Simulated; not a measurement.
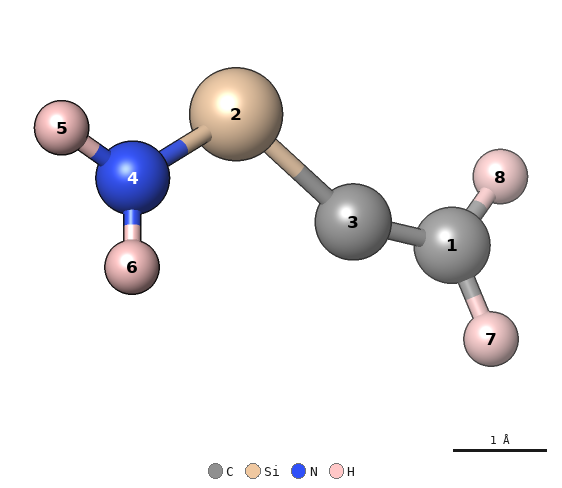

Orthographic view. Depth is shown by fading: the farther an atom, the more it takes the colour of the background. State: charge +1, singlet. Computed geometry: PBE0-D4/def2-TZVP optimisation. No frequency run is at hand to confirm it as a minimum.

Write a Z-matrix (Å, degrees) in the order of the atom numbers, with these reference atoms: 2 to 1; 3 to 1, 2; 4 to 2, 3, 1; 5 to 4, 2, 3; 6 to 4, 5, 2; 7 to 1, 3, 2; 8 to 1, 7, 3.

```
C  
Si   1   2.983
C    1   1.290   2    17.6
N    2   1.657   3   112.9   1   180.0
H    4   1.011   2   121.2   3   180.0
H    4   1.010   5   112.8   2   180.0
H    1   1.094   3   119.2   2   180.0
H    1   1.092   7   116.9   3   180.0
```

The PBE0-D4/def2-TZVP run behind this (8 atoms in its input) took 29 s of wall time on 2 threads of AMD EPYC 7R43. The host was shared with other jobs. The program was a development build.
